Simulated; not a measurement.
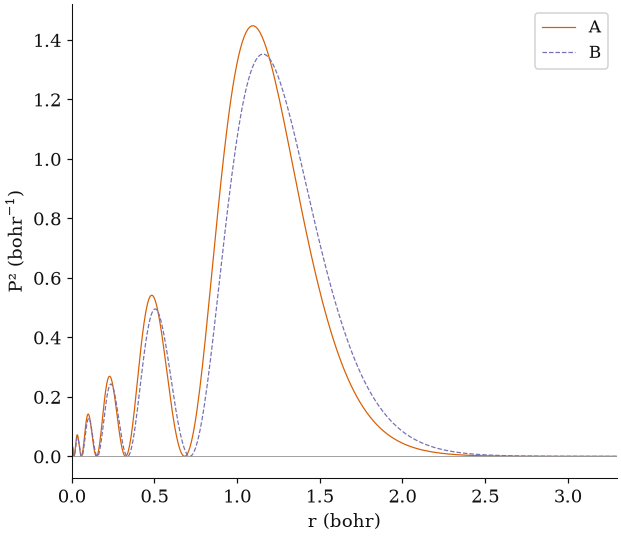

Two nuclei with the same 80 electrons, [Xe] 4f14 5d10 6s2, were computed: Am¹⁵⁺; Bk¹⁷⁺. All numbers are computed, not measured: scalar-relativistic Kohn-Sham, LDA (Slater exchange, VWN5 correlation), spin-polarised, spherical densities, finite nucleus (the in-house radial solver).

The plot shows P² of the 6s down orbital in both runs (large components where relativistic).

Question: Which curve belongs to which run?

Answer: A is Bk¹⁷⁺ (⟨r⟩ = 1.11 bohr, eigenvalue −336.1 eV); B is Am¹⁵⁺ (⟨r⟩ = 1.18 bohr, eigenvalue −281.1 eV). The larger nuclear charge pulls the orbital in.

Run times: of two timed runs behind this, the shorter took 21 s of wall time and the longer 27 s, on one thread (processor not recorded).
